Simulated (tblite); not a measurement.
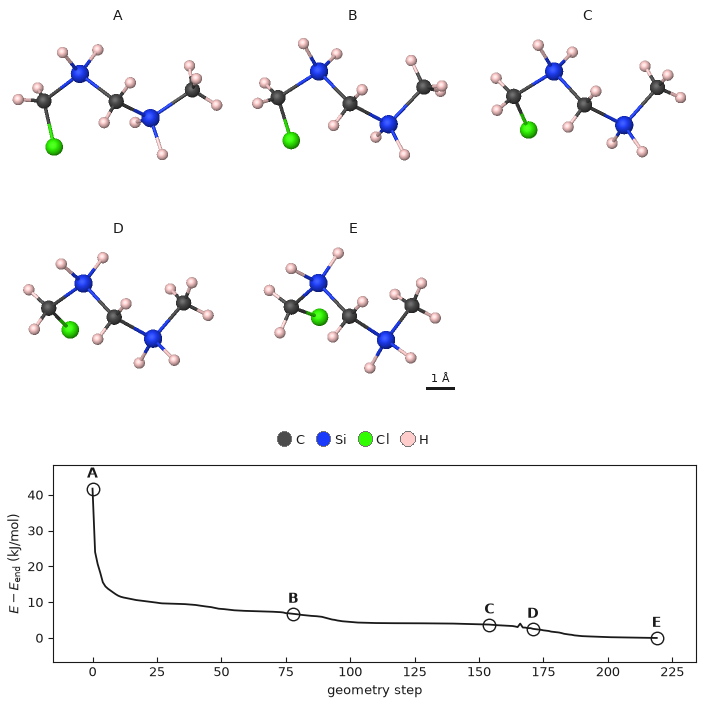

Frames of a relaxation of C3H11ClSi2, marked on the history of the run. The picture is a ball-and-stick view, seen from a free direction.

These are results of GFN2-xTB geometry optimisation, gas phase in tblite 0.8.0, not measurements. 

Describe the path.

Answer. Over 219 geometry steps the energy falls by 41.7 kJ/mol. The Cl atom moves most after the best rigid fit: 2.41 Å. By element the largest moves are Cl 2.41 Å, H 1.56 Å, C 0.75 Å, Si 0.61 Å. Near-neighbour distances that change, for instance: C–Si 1.851 → 1.913 Å, C–H 1.119 → 1.086 Å, C–Si 1.864 → 1.894 Å, C–Cl 1.754 → 1.783 Å. Bond angles that change, for instance: Si–C–H 114.6° → 107.9°, C–Si–H 106.8° → 112.6°, Si–C–Si 113.1° → 118.3°. Among other motions, groups turn about C–Si by about 60°, C–Si by about 50°. From step 0 to 78: an H atom moves most (0.87 Å), energy −35.0 kJ/mol. From step 78 to 154: Cl and H atoms move most (0.65 Å), energy −2.99 kJ/mol. From step 154 to 171: the Cl atom moves most (0.74 Å), energy −1.20 kJ/mol. From step 171 to 219: the Cl atom moves most (0.71 Å), energy −2.54 kJ/mol.

The GFN2-xTB geometry optimisation behind this (17 atoms in its input) took 1.8 s of wall time on one thread of Arm Neoverse V1, with a peak memory of 0.18 GiB. The host was shared with other jobs.
